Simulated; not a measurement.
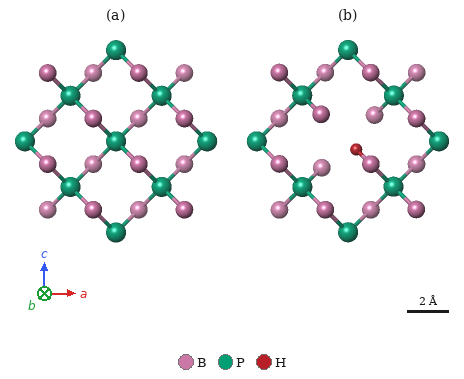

Left: perfect BP. Right: the same region with one point defect, after relaxing the atoms in a supercell of 64 sites. Style: ball-and-stick. Shown: the atoms within 5.4 Å of one point, in a slice 3.4 Å thick across the line of sight, along the b axis.

Method: DFT, PBEsol, PAW, plane waves. (plane-wave cutoff 420 eV; k-point mesh 1 × 1 × 1; mesh shifted by (0.25, 0.25, 0.25); no spin polarisation) Fermi-Dirac smearing of 0.01 eV. A uniform background neutralises the charged cell. The axes drawn are those of the host's conventional cell.

What kind of defect was made?

A phosphorus atom is replaced by hydrogen.

The charge state of the cell is +2.

What does the relaxation do around it?

In the host the P atom has 4 B at 1.96 Å; the H atom ends with 1 B at 1.27 Å. Of the host's atoms, a boron atom moves furthest from its site, by 0.36 Å. The H atom itself moves 0.69 Å from where it was put.

Limits of the set-up: the cell is charged, on a uniform background, and energies carry no finite-size correction.

Timing: the PBEsol relaxation behind this (64 atoms in its input) took 40 s (wall time) on 7 threads of Arm Neoverse V2. The command was `dft run in.yaml --threads 7 --pin off --max-ram 13300MiB --runs-dir r --events-out ev --progress --plain`. The machine was shared, and the program was a development build.
